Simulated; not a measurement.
```sh
dft run in.yaml --threads 2 --pin off --events-out ev --progress --plain --max-ram 4352MiB
```

```yaml
crystal:
  periodic: [false, false, false]
  atoms:
    - {symbol: B, position_ang: [-0.960476, 0.219314, -0.648851]}
    - {symbol: Si, position_ang: [0.700072, -0.153089, 0.472000]}
    - {symbol: O, position_ang: [0.633659, -1.767724, 0.680136]}
    - {symbol: H, position_ang: [-1.721579, -0.620630, -1.007558]}
    - {symbol: H, position_ang: [-1.130570, 1.368770, -0.934372]}
    - {symbol: H, position_ang: [0.589389, 0.634444, 1.735243]}
    - {symbol: H, position_ang: [1.889506, 0.318934, -0.296599]}
basis:
  gaussian: {orbitals: def2-TZVPP}
magnetization: {spin_polarized: true, initial_magnetization: 1}
correlation: {method: ccsd_t}
scf: {omitted_lower_state_checks: [cluster_reference]}
```

What structure does this define?

It has 7 atoms: 1 boron, 4 hydrogen, 1 oxygen and 1 silicon (BH₄OSi). As SMILES it reads `B[SiH2][O]`. It has no ring. Among its groups: Si–H bond, Si–O bond, B–H bond. This geometry has Cs symmetry. It is an open-shell species. Coordination: 1 B trigonal planar; 1 Si tetrahedral.

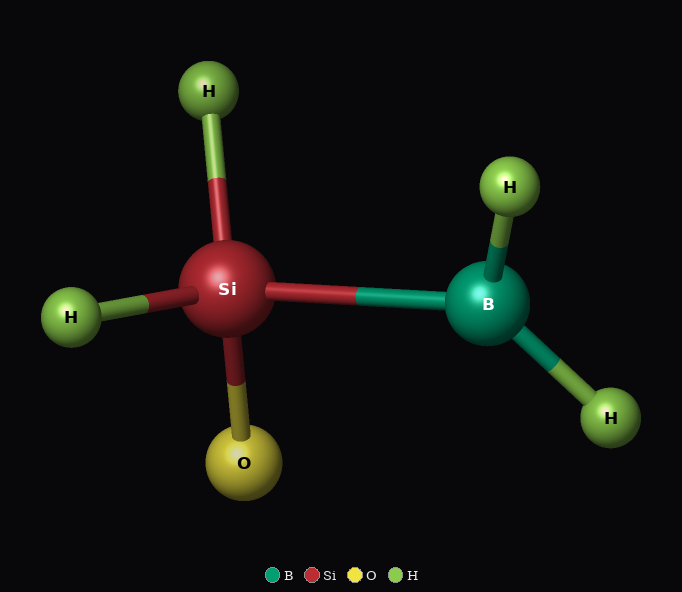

Time and hardware: the CCSD(T)/def2-TZVPP run behind this (7 atoms in its input) took 71 s of wall time on 2 threads of Arm Neoverse V2. The host was shared, and the program was a development build.
